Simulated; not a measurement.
# A thicker film of AgBr (001) from two thinner ones

In a field along its normal an insulating film takes a dipole p. Written as a length, p/(ε₀AE), it should grow by 1 − 1/ε for each ångström added.

How it was computed: unnamed code, plane waves with PAW datasets (the program's set soft_2), PBEsol; rocksalt films relaxed at a bulk in-plane lattice constant near the measured one, then held in weak fields of both signs with a dipole correction (A is the cell's area, E the outer field).

| run | distance between the outer atoms (Å) | p/(ε₀AE) (Å) |
| --- | --- | --- |
| 3 units | 5.701 | 7.224 |
| 5 units | 11.322 | 11.964 |
| 8 units | 19.703 | ? |

Q: Estimate the withheld value from the rows shown.

Two rows fix a line: slope = (11.964 − 7.224) / (11.322 − 5.701) = 0.8433, intercept 2.4163. That slope means ε = 1/(1 − 0.8433) = 6.38. At 19.703 it gives 0.8433 × 19.703 + 2.4163 = 19.032 Å, beyond the rows fitted. Rounding of the rows alone allows about ±0.004 Å there; two rows can't show whether the line holds.

The run itself gives 19.073 Å: a miss of +0.041 Å, or 0.2 % of the value. The length is met to within 1 %, though ε is more sensitive than the length: the two thickest films give ε = 6.59.

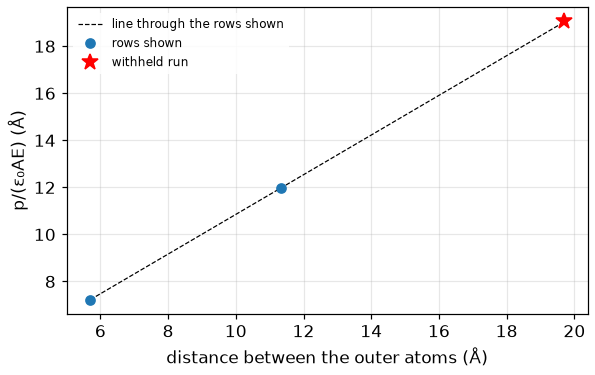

The fit and the withheld run.

Caveats: This is the electronic response alone. A unit is one step of the cut along the normal (a plane, a pair of planes or a cell), and the layers relax along it, away from their bulk spacing where the functional's lattice constant differs from the one held.

Measured cost of this study's runs, whether or not they are used above (PBEsol, AgBr, k-mesh 6×6×1, cutoff 420 eV), all on 4 threads of Arm Neoverse V1, shared host:

| run | atoms | runs | wall time |
| --- | --- | --- | --- |
| relaxation of atoms | 6 | 3 | 14 to 15 s each |
| SCF | 6 | 3 | 5.8 to 6.5 s each |
| relaxation of atoms | 10 | 3 | 32 to 43 s each |
| SCF | 10 | 3 | 14 to 15 s each |
| relaxation of atoms | 16 | 3 | 89 s to 2.3 min each |
| SCF and DOS | 16 | 1 | 38 s |
| SCF | 16 | 2 | 42 to 43 s each |
